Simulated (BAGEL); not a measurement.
**doublet MgH2SO+ at 3 levels**

Wanted: a comparison of 3 runs (ROHF/6-31G*, UHF/6-31G*, ROHF/def2-SVPD) of doublet MgH2SO+. 

The calculation is run with BAGEL 1.2.2.

22 further runs of the same task are left out: 22 set aside as unsound or not needed.

## (1) The molecule

MgH2SO+ has 5 atoms, charge +1, and is taken as a doublet. As SMILES of the parent species, `[OH][Mg][SH]`. The coordinates come from a PBE0-D4/def2-TZVP relaxation. That shape belongs to the parent species and isn't relaxed for this state.

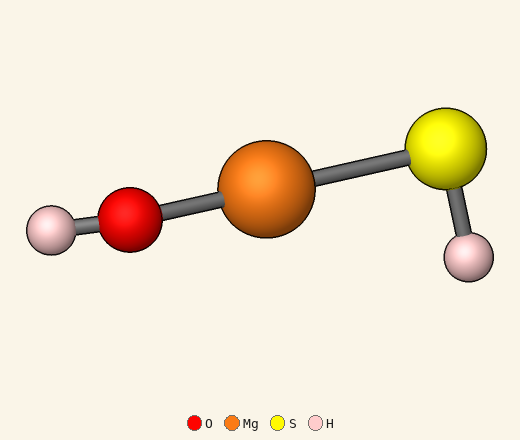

The structure, seen from a chosen angle (oxygen red, magnesium orange, sulfur yellow, hydrogen pink).

## (2) The energy at ROHF/6-31G(d) (density fitting with qzvpp-jkfit, spherical functions) (run 1)

The input, input.json:

```json
{ "bagel": [

{
  "title": "molecule",
  "basis": "6-31gs.json",
  "df_basis": "qzvpp-jkfit",
  "angstrom": true,
  "geometry": [
    { "atom": "O", "xyz": [      -1.217000,      -1.288800,       0.406900 ] },
    { "atom": "Mg", "xyz": [      -0.201300,       0.031600,      -0.150600 ] },
    { "atom": "S", "xyz": [       1.077400,       1.793700,      -0.840800 ] },
    { "atom": "H", "xyz": [      -1.667400,      -2.115500,       0.509900 ] },
    { "atom": "H", "xyz": [       2.058200,       1.505300,       0.033200 ] }
  ]
},

{ "title": "rohf", "charge": 1, "nopen": 1 },

{ "title": "print", "file": "orbitals.molden", "orbitals": true }

]}
```

The basis set 6-31G* is read from a file made from the Basis Set Exchange's data (not shown).

Run with:

```bash
BAGEL_NUM_THREADS=1 BAGEL input.json > input.out
```

Standard output:

```text
* using 1 threads per process

  ===============================================================
  ===============================================================

  *** Geometry ***

  { "atom" : "O", "xyz" : [     -2.299797,     -2.435479,      0.768930 ] },
  { "atom" : "Mg", "xyz" : [     -0.380402,      0.059715,     -0.284593 ] },
  { "atom" : "S", "xyz" : [      2.035991,      3.389602,     -1.588882 ] },
  { "atom" : "H", "xyz" : [     -3.150929,     -3.997716,      0.963571 ] },
  { "atom" : "H", "xyz" : [      3.889434,      2.844605,      0.062739 ] },

  Number of auxiliary basis functions:      353

  Since a DF basis is specified, we compute 2- and 3-index integrals:
    o Being stored without compression. Storage requirement is 0.008 GB

  Number of basis functions:       54
  Number of electrons      :       38

    * METHOD: MOLECULE                             0.11

  *** Open-shell HF ***

  === Nuclear Repulsion ===
   108.4370942553

      * DIIS with orbital gradients will be used.

  === ROHF iteration (6-31gs.json) ===
      0       -672.65368059          0.06305191           0.05
      1       -672.74169070          0.05406062           0.05
      2       -672.81229078          0.04020441           0.05
[... 18 lines of this table left out ...]
     21       -672.89618123          0.00000001           0.04
    * SCF iteration converged.

    * S^2 (ROHF) is 0.7500

    * Permanent dipole moment:
           (   -1.343863,    -1.064235,     0.359148) a.u.

    * METHOD: ROHF                                 1.15

    * METHOD: PRINT                                0.01

  ===============================================================
```

Wall time 1.6 s (1 thread of Intel Xeon Platinum 8488C (Sapphire Rapids), shared host).

## (3) The energy at UHF/6-31G(d) (density fitting with qzvpp-jkfit, spherical functions) (run 2)

The input, hf.json:

```json
{ "bagel": [

{
  "title": "molecule",
  "basis": "6-31gs.json",
  "df_basis": "qzvpp-jkfit",
  "angstrom": true,
  "geometry": [
    { "atom": "O", "xyz": [   -1.217000,   -1.288800,    0.406900 ] },
    { "atom": "Mg", "xyz": [   -0.201300,    0.031600,   -0.150600 ] },
    { "atom": "S", "xyz": [    1.077400,    1.793700,   -0.840800 ] },
    { "atom": "H", "xyz": [   -1.667400,   -2.115500,    0.509900 ] },
    { "atom": "H", "xyz": [    2.058200,    1.505300,    0.033200 ] }
  ]
},
{ "title": "uhf", "charge": 1, "nopen": 1 },
{ "title": "print", "file": "orbitals.molden", "orbitals": true }

]}
```

The basis set 6-31G* is read from a file made from the Basis Set Exchange's data (not shown).

Run with:

```bash
BAGEL_NUM_THREADS=1 BAGEL hf.json > hf.out
```

Standard output:

```text
* using 1 threads per process

  ===============================================================
  ===============================================================

  *** Geometry ***

  { "atom" : "O", "xyz" : [     -2.299797,     -2.435479,      0.768930 ] },
  { "atom" : "Mg", "xyz" : [     -0.380402,      0.059715,     -0.284593 ] },
  { "atom" : "S", "xyz" : [      2.035991,      3.389602,     -1.588882 ] },
  { "atom" : "H", "xyz" : [     -3.150929,     -3.997716,      0.963571 ] },
  { "atom" : "H", "xyz" : [      3.889434,      2.844605,      0.062739 ] },

  Number of auxiliary basis functions:      353

  Since a DF basis is specified, we compute 2- and 3-index integrals:
    o Being stored without compression. Storage requirement is 0.008 GB

  Number of basis functions:       54
  Number of electrons      :       38

    * METHOD: MOLECULE                             0.11

  *** Open-shell HF ***

  === Nuclear Repulsion ===
   108.4370942553

      * DIIS with orbital gradients will be used.

  === UHF iteration (6-31gs.json) ===
      0       -672.65368059          0.06305191           0.04
      1       -672.74483573          0.05407923           0.04
      2       -672.81750340          0.04009335           0.04
[... 18 lines of this table left out ...]
     21       -672.90053191          0.00000001           0.08
    * SCF iteration converged.

    * S^2 (UHF) is 0.7594

    * Permanent dipole moment:
           (   -1.342041,    -1.065074,     0.361052) a.u.

    * METHOD: UHF                                  1.44

    * METHOD: PRINT                                0.01

  ===============================================================
```

It took 1.9 s on 1 thread of Intel Xeon Platinum 8488C (Sapphire Rapids), shared host.

## (4) The energy at ROHF/def2-SVPD (density fitting with qzvpp-jkfit) (run 3)

The input, hf.json:

```json
{ "bagel": [

{
  "title": "molecule",
  "basis": "def2-svpd.json",
  "df_basis": "qzvpp-jkfit",
  "angstrom": "true",
  "geometry": [
    { "atom": "O", "xyz": [      -1.217000,      -1.288800,       0.406900 ] },
    { "atom": "Mg", "xyz": [      -0.201300,       0.031600,      -0.150600 ] },
    { "atom": "S", "xyz": [       1.077400,       1.793700,      -0.840800 ] },
    { "atom": "H", "xyz": [      -1.667400,      -2.115500,       0.509900 ] },
    { "atom": "H", "xyz": [       2.058200,       1.505300,       0.033200 ] }
  ]
},

{ "title": "rohf", "charge": 1, "nopen": 1 },

{ "title": "print", "file": "orbitals.molden", "orbitals": "true" }

]}
```

The basis set def2-SVPD is read from a file made from the Basis Set Exchange's data (not shown).

Run with:

```bash
BAGEL_NUM_THREADS=1 BAGEL hf.json > hf.out
```

Standard output:

```text
* using 1 threads per process

  ===============================================================
  ===============================================================

  *** Geometry ***

  { "atom" : "O", "xyz" : [     -2.299797,     -2.435479,      0.768930 ] },
  { "atom" : "Mg", "xyz" : [     -0.380402,      0.059715,     -0.284593 ] },
  { "atom" : "S", "xyz" : [      2.035991,      3.389602,     -1.588882 ] },
  { "atom" : "H", "xyz" : [     -3.150929,     -3.997716,      0.963571 ] },
  { "atom" : "H", "xyz" : [      3.889434,      2.844605,      0.062739 ] },

  Number of auxiliary basis functions:      353

  Since a DF basis is specified, we compute 2- and 3-index integrals:
    o Being stored without compression. Storage requirement is 0.021 GB

  Number of basis functions:       87
  Number of electrons      :       38

    * METHOD: MOLECULE                             0.18

  *** Open-shell HF ***

  === Nuclear Repulsion ===
   108.4370942553

      * DIIS with orbital gradients will be used.

  === ROHF iteration (def2-svpd.json) ===
      0       -672.42621121          0.05229165           0.09
      1       -672.52152397          0.04956107           0.08
      2       -672.60093785          0.03405474           0.08
[... 18 lines of this table left out ...]
     21       -672.69940456          0.00000001           0.09
    * SCF iteration converged.

    * S^2 (ROHF) is 0.7500

    * Permanent dipole moment:
           (   -1.402330,    -1.207473,     0.421967) a.u.

    * METHOD: ROHF                                 2.46

    * METHOD: PRINT                                0.02

  ===============================================================
```

Run time: 3.3 s. Hardware: 1 thread of Intel Xeon Platinum 8488C (Sapphire Rapids), shared host.

## (5) All runs side by side

```
run                                                                level  energy (Eh)   ⟨S²⟩  wall time
  1  ROHF/6-31G* (density fitting with qzvpp-jkfit, spherical functions)  -672.896181  0.750      1.6 s
  2   UHF/6-31G* (density fitting with qzvpp-jkfit, spherical functions)  -672.900532  0.759      1.9 s
  3                    ROHF/def2-SVPD (density fitting with qzvpp-jkfit)  -672.699405  0.750      3.3 s
```

## (6) Summary of results

```
           quantity          value
run 3: total energy  -672.69940 Eh
        run 3: ⟨S²⟩          0.750
```

In words: Over the runs the total energy spans 5.473 eV. All runs together took 6.8 s, the longest 3.3 s.
